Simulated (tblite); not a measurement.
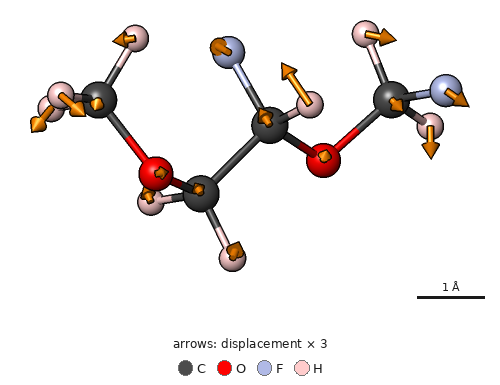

A relaxation of C₄H₈F₂O₂. The starting structure is drawn; orange arrows show the displacements, magnified 3 times. The two geometries are superimposed by the best rigid fit.

The picture is a ball-and-stick view, seen at a tilt.

Computed with GFN2-xTB geometry optimisation, gas phase (tblite). 

### Describe the change and its energy.

The energy falls by 0.141 eV in 79 geometry steps. The largest move after the best rigid fit is that of an H atom, 0.27 Å. Largest moves by element: H 0.27 Å, F 0.21 Å, C 0.13 Å, O 0.08 Å. Some distances before and after: C–O 1.436 → 1.397 Å, C–O 1.419 → 1.380 Å, C–F 1.358 → 1.386 Å, C–C 1.522 → 1.535 Å. Among the angles between lasting bonds that change: C–O–C 110.5° → 115.3°, O–C–H 108.1° → 111.7°, C–C–H 110.1° → 107.3°.

Cost: the GFN2-xTB geometry optimisation behind this (16 atoms in its input) needed 0.4 s (wall time) on one thread of Arm Neoverse V1, with a peak memory of 0.18 GiB. The host was shared with other jobs, which can slow a run.
